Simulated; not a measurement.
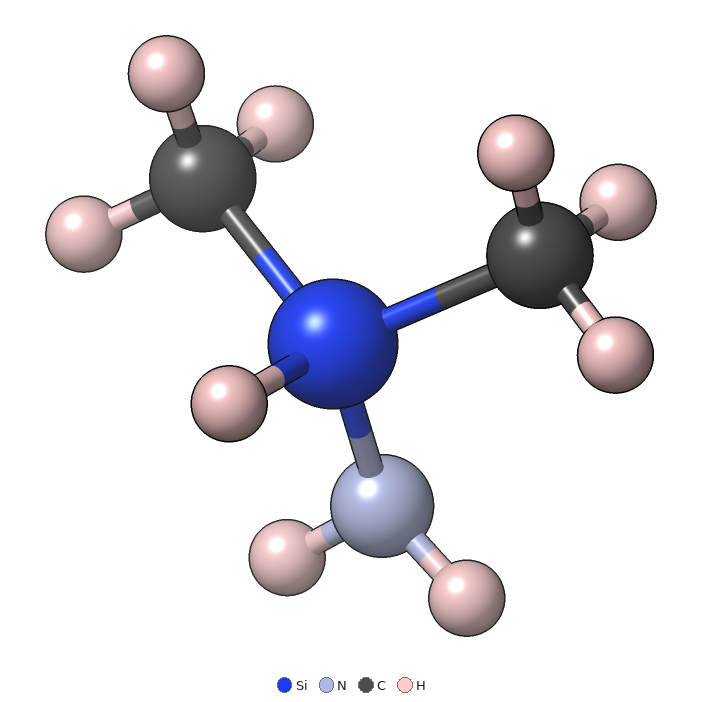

Rendered structure (ball-and-stick style).

The geometry was computed by an optimisation with PBE0-D4/def2-TZVP.

> Count the atoms of each element.

C2H9NSi, 13 atoms: 2 carbon, 9 hydrogen, 1 nitrogen and 1 silicon.

> How many bonds of each kind are drawn?

6 C–H, 2 C–Si, 2 N–H, 1 N–Si, 1 Si–H. Sticks follow a distance rule.

> What is the point group of this geometry?

Cs.

The parts below concern this one geometry. Atoms keep their numbers from picture to picture.

**Shape**

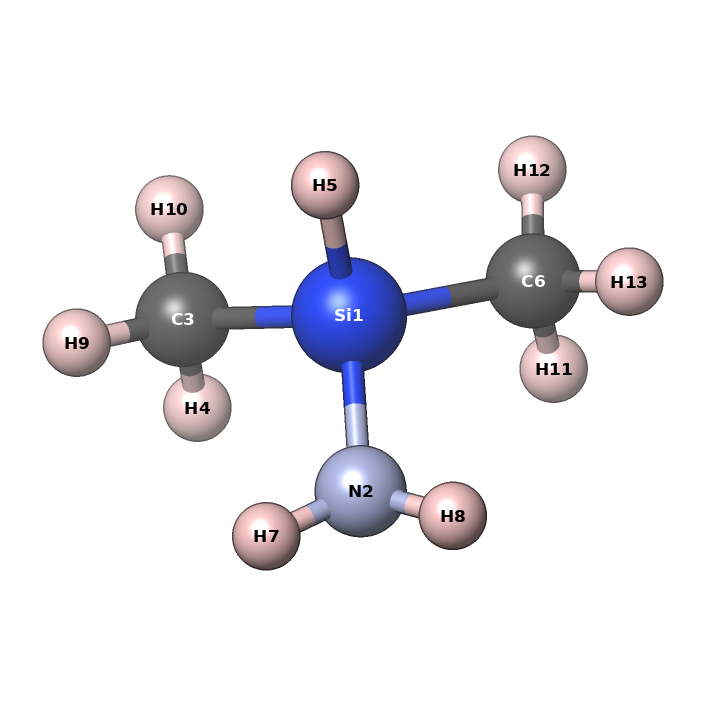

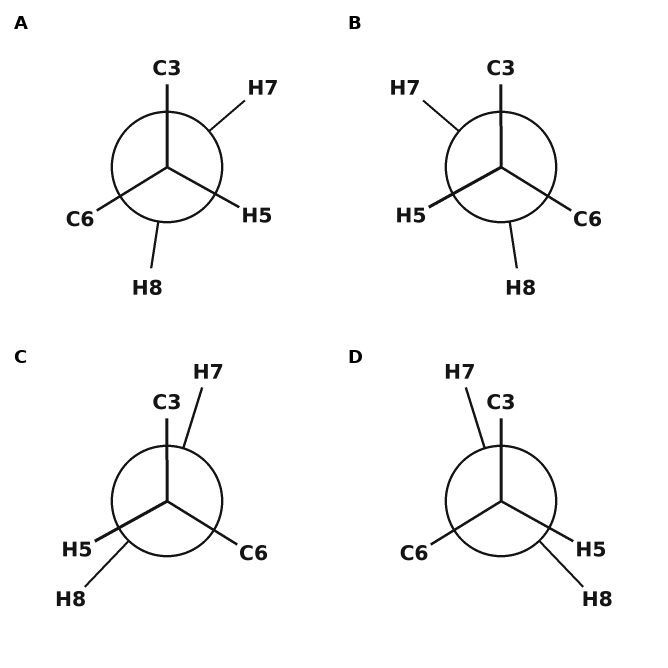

Distant atoms are faded towards the background colour. Bonds that would overlap in a projection are set slightly apart.

> Which Newman projection shows the view along Si1–N2, with Si1 in front?

B. The torsion angle C3–Si1–N2–H7 is −50°, synclinal (gauche).

**Dipole moment**

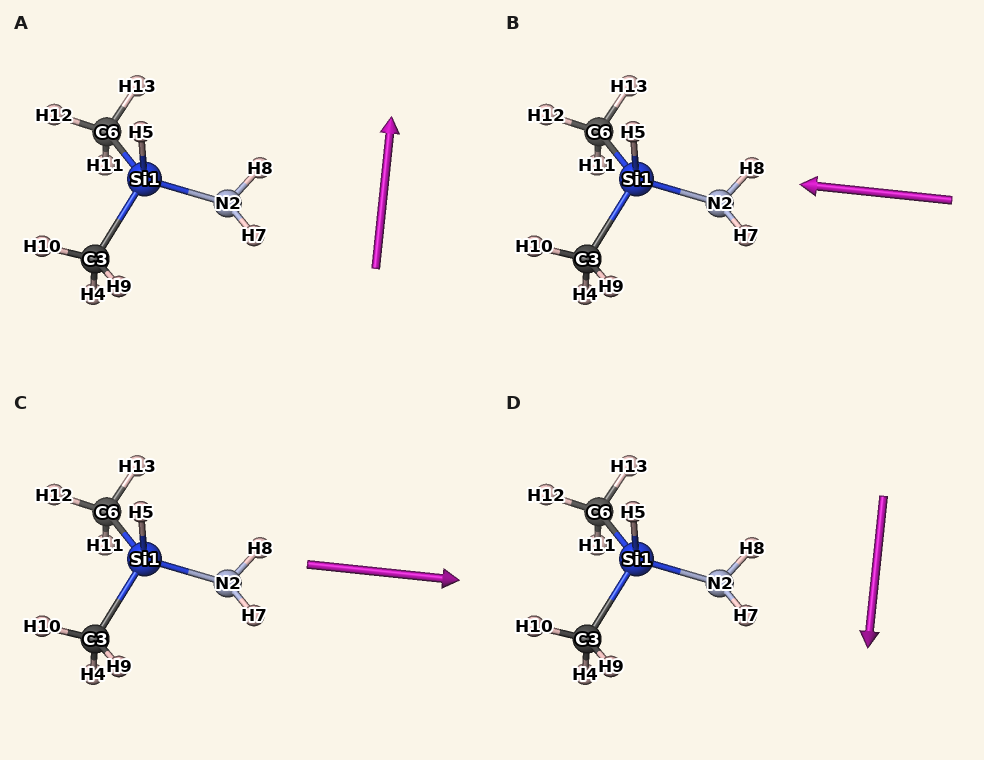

The same molecule four times, each with an arrow. Level of theory: RKS PBE0-D4/def2-TZVP.

> Which arrow points along the dipole moment, from the negative to the positive end?

C. The dipole moment is 0.64 D; it points from the side of H10, H12 to the side of H7, H8 (the outermost atoms at the two ends).

**Vibrations**

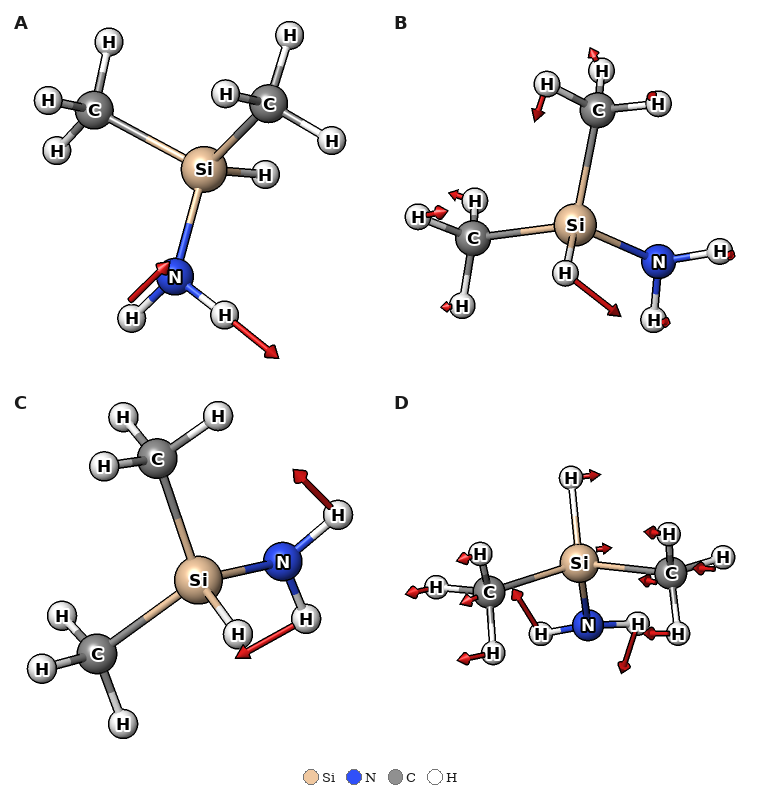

4 normal modes of one molecule or complex, as arrows. Harmonic vibrations computed with RKS PBE0-D4/def2-TZVP at a stationary point of the same level.

> Match the panels to the wavenumbers 730 cm⁻¹, 928 cm⁻¹, 1587 cm⁻¹, 3683 cm⁻¹.

A: 3683 cm⁻¹, out-of-phase stretching of 2 N–H bonds
B: 928 cm⁻¹
C: 1587 cm⁻¹, angle bending
D: 730 cm⁻¹

**Charges**

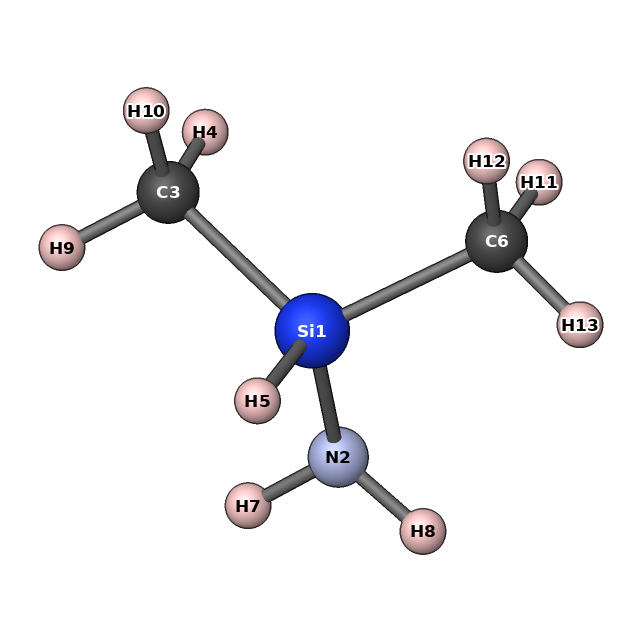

The questions are on Mulliken charges. Properties computed with RKS PBE0-D4/def2-TZVP.

> Which atom carries the highest charge (most positive or least negative)?

Si1 (0.43 e).

> And the lowest?

N2 (−0.63 e).

List the Mulliken charges.

```json
{"atom": "Si1", "value (e)": "0.43"}
{"atom": "N2", "value (e)": "−0.63"}
{"atom": "C3", "value (e)": "−0.49"}
{"atom": "H4", "value (e)": "0.14"}
{"atom": "H5", "value (e)": "−0.08"}
{"atom": "C6", "value (e)": "−0.49"}
{"atom": "H7", "value (e)": "0.23"}
{"atom": "H8", "value (e)": "0.23"}
{"atom": "H9", "value (e)": "0.13"}
{"atom": "H10", "value (e)": "0.13"}
{"atom": "H11", "value (e)": "0.14"}
{"atom": "H12", "value (e)": "0.13"}
{"atom": "H13", "value (e)": "0.13"}
```

Mulliken values depend strongly on the basis set and can even reverse the polarity of a bond.

Wall times with 13 atoms in the input: PBE0-D4/def2-TZVP, 45 s; PBE0-D4/def2-TZVP vibrational analysis, 1.9 min. They ran on 4 threads (processor not recorded). Each time covers all that its run computed. The program was a development build.
